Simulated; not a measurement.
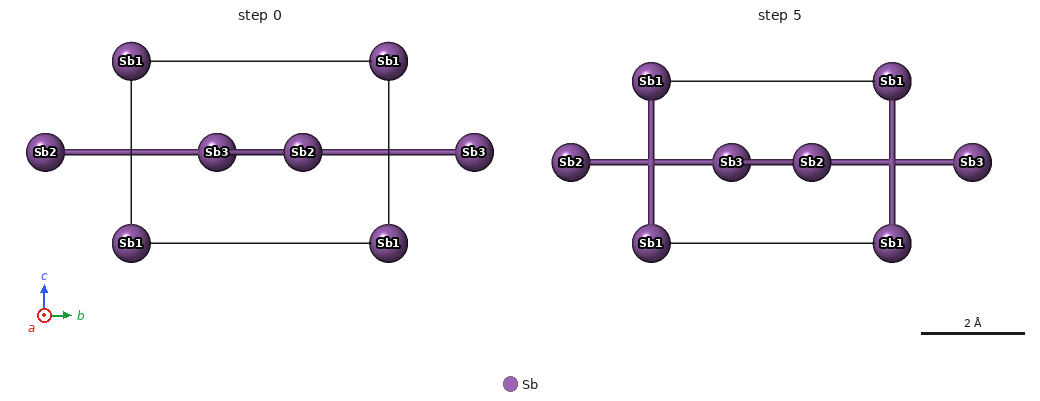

The structure of solid Sb (built on the omega_191 type) (coarse preliminary run) before (left) and after (right) a relaxation, at one scale.

The picture is a ball-and-stick view of the cell of the calculation, seen along the a axis.

Case: omega type (P6/mmm, No. 191).

Method: DFT r2SCAN, scalar-relativistic, plane waves, PAW. (plane-wave cutoff 500 eV; k-point mesh 3 × 3 × 6; occupations gaussian; smearing width 0.1 eV; no spin polarisation; cell and atoms relaxed; force threshold 0.04 eV/Å; at most 70 steps)

Question: Describe what moved and what it gained.

Answer: After 4 accepted moves (5 points after the start) the energy has fallen by 292 meV per atom. All forces vanish by symmetry, so only the cell relaxes. The pressure goes from −8.60 to 0.00 GPa. The SCF was repeated once at an unchanged geometry on a basis and grid sized afresh for the cell, which shifted the energy by 0.2 meV per atom at most. No atom moves by more than 0.005 Å relative to the cell. Cell: a = b 5.812 → 5.440 Å (−6.4 %), c 3.563 → 3.169 Å (−11.1 %). Volume −22.1 %. Near-neighbour distances that change, for instance: Sb1–Sb1 3.563 → 3.169 Å, Sb2–Sb3 3.356 → 3.141 Å. The space group stays P6/mmm (No. 191).

The r2SCAN cell relaxation behind this (3 atoms in its input) took 24 s of wall time on one thread (processor not recorded). The program was a development build.
